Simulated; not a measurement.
# The stack of 1T-PtSe2 under 1T-CaCl2, shifted by a third of the diagonal between two gates, part 3 of 3

Aim: screening and gap of the neutral stack of 1T-PtSe2 under 1T-CaCl2, shifted by a third of the diagonal between oppositely charged gates.

Plane-wave DFT, PBE-D3(BJ), built-in PAW (the session's first sound run).

So far, gap along the path (eV): step 3 (gated layer, displacement field 0) 1.27; step 4 (displacement field 1.81 V/nm) 1.27; step 5 (displacement field -1.81 V/nm) 1.27; step 6 (displacement field 3.62 V/nm) 1.26; step 7 (displacement field -3.62 V/nm) 1.27.

## (8) Gated layer, displacement field 5.43 V/nm

The input, input.yaml:

```yaml
crystal:
  lattice:
    - [3.8172999592, 0.0, 0.0]
    - [-1.9086499796, 3.3058787385, 0.0]
    - [0.0, 0.0, 47.2268525201]
  atoms:
    - { symbol: Se, position: [0.6666666667, 0.3333333333, 0.4086658113] }
    - { symbol: Pt, position: [0.0, 0.0, 0.4354439539] }
    - { symbol: Se, position: [0.3333333333, 0.6666666667, 0.462076755] }
    - { symbol: Cl, position: [0.0, 0.0, 0.5262405314] }
    - { symbol: Ca, position: [0.3333333333, 0.6666666667, 0.5586789967] }
    - { symbol: Cl, position: [0.6666666667, 0.3333333333, 0.5913341887] }
  periodic: [true, true, false]
  symmetry: { detect: true }
kpoints:
  mp_grid: { grid: [24, 24, 1] }
  band_path:
    path: [[0, 0, 0], [0.5, 0, 0], [0.33333333, 0.33333333, 0], [0, 0, 0]]
    npoints: 16
hamiltonian:
  xc: pbe
  dispersion: d3bj
scf:
  occupations: { method: fermi_dirac, width: 0.05 }
  convergence: { dr2_threshold: 1.0e-10 }
output:
  forces: true
  eigenvalues: true
  dos: { projected: true, e_range: [-3, 3], de: 0.01 }
  write_potential: true
  write_density: true
  volumetric_format: npy
  elf: true
external_charges:
  - { charge: 0, barrier: 10, axis: 3, height: 32.427, sigma: 0.25 }
  - { charge: -0.037859, axis: 3, height: 33.927, sigma: 0.5 }
  - { charge: 0, barrier: 10, axis: 3, height: 14.8, sigma: 0.25 }
  - { charge: 0.037859, axis: 3, height: 13.3, sigma: 0.5 }
```

Run with:

```sh
> dft run input.yaml --threads 4 --pin off --max-ram 6144MiB --backend cpu --events-out ev --progress --plain --runs-dir out
```

Numbers of over 12 decimals in the logs are rounded to 6 here.

Log:

```text
[...]
Crystal: 6 atoms, lattice volume = 595.981 Å³
Basis set: ecut = 420 eV, 11641 PW (Γ), exchange–correlation on 54×54×640 points (8 copies of the dense FFT grid, shifted against one another)
Bands: 45, of which v1, the nominal top of the filled ones, is band 37 counted from 1 (36 counted from 0)
Symmetry: 6 space group operations
[...]
k-points: 61 of 576 (time reversal used)
[...]
--- Band table (eV; the first three rows and the last of 61) ---
  k-point 0: bands = [... 33 lower, -7.4167, -6.6682, -6.4825, -6.4825, -3.4861, -3.4861, -1.9910, -1.5068, ... 4 higher]
  k-point 1: bands = [... 33 lower, -7.5004, -6.6609, -6.4816, -6.4490, -3.6161, -3.5147, -1.9273, -1.5450, ... 4 higher]
  k-point 2: bands = [... 33 lower, -7.7133, -6.6191, -6.4849, -6.3920, -3.9381, -3.5902, -1.7555, -1.6383, ... 4 higher]
  k-point 60: bands = [... 33 lower, -8.6382, -8.2552, -7.3596, -7.3027, -4.5704, -4.5436, -1.2166, -1.1869, ... 4 higher]
[key lines of the parts left out:]
SCF converged after 15 iterations
Free energy (F): -27446.663046 eV
Fermi energy:    -5.579977 eV
```

The job ended after 1.9 min (4 threads of Arm Neoverse V1, shared host; peak memory 1.9 GiB).

The gap, the smaller of path and mesh, is 1.258 eV.

## (9) The series together

This step: plane-wave DFT, PBE-D3(BJ), built-in PAW; response to a displacement field between two gates.

The potential behind each gate is read from every run and counted from the uncharged case.

Numbers from this step:

```
electrostatic distance between the gates : 11.98 Å
geometric distance between the gates     : 20.63 Å
```

Electron's potential behind the upper gate less behind the lower, less the value without field. Table of step of the electron's potential energy between the gates by displacement field D/eps0:

| displacement field D/eps0 (V/nm) | step of the electron's potential energy between the gates (eV) |
| --- | --- |
| -3.62 | -4.34 |
| -1.81 | -2.17 |
| 0.00 | 0 |
| 1.81 | 2.17 |
| 3.62 | 4.34 |
| 5.43 | 6.50 |

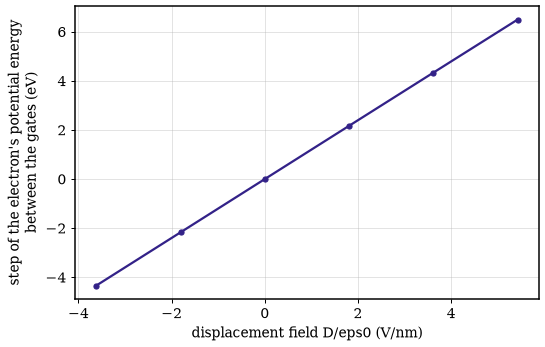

Step of the electron's potential energy between the gates, plotted against displacement field D/eps0.

The smaller of the gaps on the path and on the k-mesh, counted as 0 under 0.03 eV. Gap against displacement field D/eps0:

| displacement field D/eps0 (V/nm) | gap (eV) |
| --- | --- |
| -3.62 | 1.27 |
| -1.81 | 1.27 |
| 0.00 | 1.27 |
| 1.81 | 1.27 |
| 3.62 | 1.26 |
| 5.43 | 1.26 |

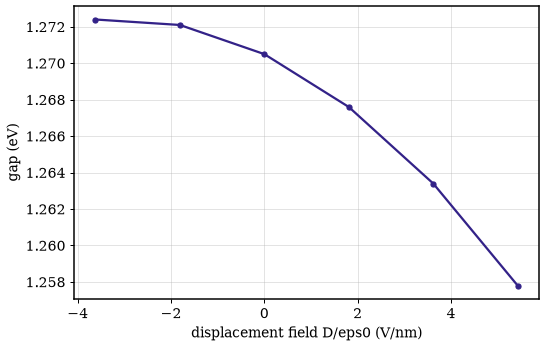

Gap, plotted against displacement field D/eps0.

By hand: 5.43 V/nm over the 20.63 Å between the sheets would give 11.20 V in vacuum; the run has 6.50 V, as over 11.97 Å.

## (10) The same run with other settings

This step: plane-wave DFT, PBE-D3(BJ), built-in PAW, but for the change named below.

A run with a changed input: it repeats the earlier run at 1.81 V/nm with scf.algorithm to density_mixing and hamiltonian.xc from pbe to pbesol.

input.yaml, the sections that differ from step 8:

```yaml
hamiltonian:
  xc: pbesol
  dispersion: d3bj
scf:
  occupations: { method: fermi_dirac, width: 0.05 }
  convergence: { dr2_threshold: 1.0e-10 }
  algorithm: density_mixing
output:
  forces: true
  eigenvalues: true
  write_potential: true
  write_density: true
  volumetric_format: npy
external_charges:
  - { charge: 0, barrier: 10, axis: 3, height: 32.427, sigma: 0.25 }
  - { charge: -0.01262, axis: 3, height: 33.927, sigma: 0.5 }
  - { charge: 0, barrier: 10, axis: 3, height: 14.8, sigma: 0.25 }
  - { charge: 0.01262, axis: 3, height: 13.3, sigma: 0.5 }
# crystal, kpoints: as in step 8
```

Log:

```text
[...]
Crystal: 6 atoms, lattice volume = 595.981 Å³
Basis set: ecut = 420 eV, 11641 PW (Γ), exchange–correlation on 54×54×640 points (8 copies of the dense FFT grid, shifted against one another)
Bands: 45, of which v1, the nominal top of the filled ones, is band 37 counted from 1 (36 counted from 0)
Symmetry: 6 space group operations
[...]
k-points: 61 of 576 (time reversal used)
[...]
SCF iter   1: F=—  HF=-27158.158203 eV  |F-HF|=—  |Δ(HF+E_count)|=         —  Δρ=2.91e-2  dr2=5.92e0  ethr=3.10e-3  ⟨swp⟩=22.4  Hψ=25253  notcnv=0  defer=6
[...]
SCF iter  15: F=-27157.013744 eV  HF=-27157.013744 eV  |F-HF|=0.00e0  |Δ(HF+E_count)|=    0.00e0  Δρ=4.89e-8  dr2=9.36e-11  ethr=1.00e-12  ⟨swp⟩=26.2  Hψ=21919  notcnv=0
SCF 1 converged in 15 iterations: F = -27157.013744 eV  dr2 = 9.36e-11
[...]
SCF converged after 15 iterations
Free energy (F): -27157.013744 eV
[...]
Internal energy: -27157.013743 eV  (E = F + TS)
E sigma→0 (E₀):  -27157.013743 eV
Entropy (-TS):   -0.000001 eV (-0.000 meV/atom)
Fermi energy:    -5.221108 eV
[...]
--- Forces (eV/Å), atoms and charges each counted from 1 ---
  atom   1  Se     0.00000000     0.00000000     0.43109676
  atom   2  Pt    -0.00000000     0.00000000     0.00307173
  atom   3  Se     0.00000000    -0.00000000    -0.34265310
  atom   4  Cl    -0.00000000    -0.00000000     0.06519903
  atom   5  Ca     0.00000000     0.00000000     0.08583870
  atom   6  Cl     0.00000000     0.00000000    -0.24196026
  external charge   1     0.00000000     0.00000000     0.00006117
  external charge   2     0.00000000     0.00000000    -0.00114186
  external charge   3     0.00000000     0.00000000    -0.00065386
  external charge   4     0.00000000     0.00000000     0.00114179
  max |Σ_I F_I| component, the external charges' with the atoms': 1.01e-7 eV/Å
--- Band table (eV; the first three rows and the last of 61) ---
  k-point 0: bands = [... 33 lower, -7.0341, -6.3169, -6.1037, -6.1037, -3.1129, -3.1129, -1.7373, -1.6961, ... 4 higher]
  k-point 1: bands = [... 33 lower, -7.1228, -6.2946, -6.1027, -6.0799, -3.2476, -3.1420, -1.7359, -1.6729, ... 4 higher]
  k-point 2: bands = [... 33 lower, -7.3437, -6.2267, -6.1057, -6.0400, -3.5783, -3.2189, -1.8374, -1.6191, ... 4 higher]
  k-point 60: bands = [... 33 lower, -8.4156, -7.9301, -6.9641, -6.9375, -4.2094, -4.1971, -1.4091, -1.3997, ... 4 higher]
```

Wall time 1.8 min (4 threads); peak memory 1.7 GiB; 7.1 min of CPU time.

Numbers from this step:

* gap along the path: 1.230 eV
* smallest direct gap along the path: 1.291 eV
* gap, the smaller of path and mesh: 1.230 eV
* potential beyond the upper barrier and gate, less the barrier, from the Fermi level: 6.282 eV

Electronic bands along the path, in eV, zero at the Fermi level of the run, which the smearing sets inside the gap:

| point | band 34 | band 35 | band 36 | band 37 | band 38 | band 39 | band 40 | band 41 |
| --- | --- | --- | --- | --- | --- | --- | --- | --- |
| Γ | -1.81 | -1.10 | -0.88 | -0.88 | 2.11 | 2.11 | 3.48 | 3.53 |
| M | -2.99 | -2.73 | -2.65 | -1.95 | 1.48 | 1.92 | 2.28 | 3.89 |
| K | -3.19 | -2.71 | -1.74 | -1.72 | 1.01 | 1.02 | 3.81 | 3.82 |
| Γ | -1.81 | -1.10 | -0.88 | -0.88 | 2.11 | 2.11 | 3.48 | 3.53 |

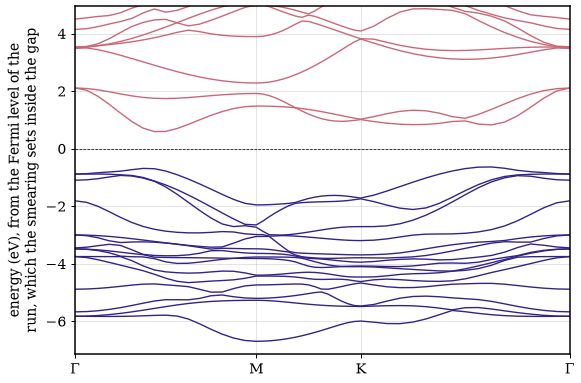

Electronic bands along the path; lines of filled and empty bands in two colours.

Force by atom:

| atom | x (eV/Å) | y (eV/Å) | z (eV/Å) | size |
| --- | --- | --- | --- | --- |
| Se1 | 0.000 | 0.000 | 0.431 | 0.431 |
| Pt2 | 0.000 | 0.000 | 0.003 | 0.003 |
| Se3 | 0.000 | 0.000 | -0.343 | 0.343 |
| Cl4 | 0.000 | 0.000 | 0.065 | 0.065 |
| Ca5 | 0.000 | 0.000 | 0.086 | 0.086 |
| Cl6 | 0.000 | 0.000 | -0.242 | 0.242 |

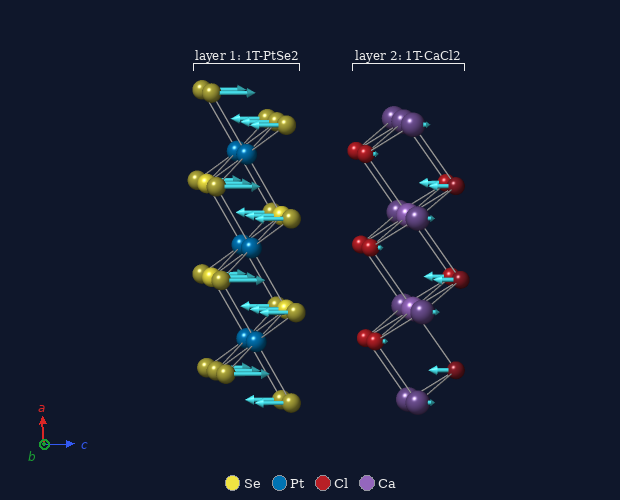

Force as arrows, the longest 0.431 eV/Å. 2×1×1 cells are drawn. Some periodic images of atoms are drawn too.

| quantity | this run | earlier run | difference |
| --- | --- | --- | --- |
| gap along the path (eV) | 1.230 | 1.268 | -0.038 |
| smallest direct gap along the path (eV) | 1.291 | 1.327 | -0.037 |
| potential beyond the upper barrier and gate, less the barrier, from the Fermi level (eV) | 6.282 | 6.224 | 0.058 |

What moves beyond 0.01 in its unit (for the dipole 0.5 % and 5e-5 e·Å): potential beyond the upper barrier and gate, less the barrier, from the Fermi level (+0.0585 eV), gap along the path (-0.0377 eV) and smallest direct gap along the path (-0.0365 eV).

## (11) A changed input

This step: plane-wave DFT, PBE-D3(BJ), built-in PAW.

An input spoilt on purpose, to show how the run answers: it repeats the earlier run at 1.81 V/nm with kpoints.mp_grid.grid from [24, 24, 1] to [0, 24, 1], and scf.max_iter set to 60.

input.yaml, as its differences from that of step 10:

```diff
@@ -15,3 +15,3 @@
 kpoints:
-  mp_grid: { grid: [24, 24, 1] }
+  mp_grid: { grid: [0, 24, 1] }
   band_path:
@@ -20,3 +20,3 @@
 hamiltonian:
-  xc: pbesol
+  xc: pbe
   dispersion: d3bj
@@ -25,3 +25,3 @@
   convergence: { dr2_threshold: 1.0e-10 }
-  algorithm: density_mixing
+  max_iter: 60
 output:
```

Log:

```text
Error: invalid value for `kpoints.mp_grid.grid`: each dimension must be in 1..=255
```

It took 0.05 s on 4 threads; peak memory 0.09 GiB.

The program refused the input before any cycle.

The program's message: “Error: invalid value for `kpoints.mp_grid.grid`: each dimension must be in 1..=255”

The fault put into the input: a zero in the mesh.

## (12) Summary of results

- gap with uncharged gates: 1.27 eV
- electrostatic distance between the gates: 12.0 Å
- geometric distance between the gates: 20.6 Å
- gap at 5.43 V/nm: 1.26 eV

**Reading.** The gap goes from 1.27 to 1.26 eV at 5.4 V/nm. The layers screen the field: the voltage is that of a vacuum gap 8.6 Å narrower than the real distance. The gates are charged sheets behind model barriers, not atoms. Gaps are the smaller of those on the path and on the mesh; band edges between these points would make them smaller still. Spin-orbit coupling is left out, which matters for the bands of elements this heavy.

[Logs are printed without paths, hosts, clocks, repeated set-up lines and the standing remarks that a program may print on its own settings, such as how far it seeks lower states.]

[Hosts, paths, dates, database ids (printed as entryN), source tags and the programs' standing remarks are cut or masked in the printed files.]

[Maps of the electrostatic potential energy from the program leave out the sawtooth potential of an applied field or a dipole correction, so their vacuum need not be flat; planar profiles and work functions include it.]
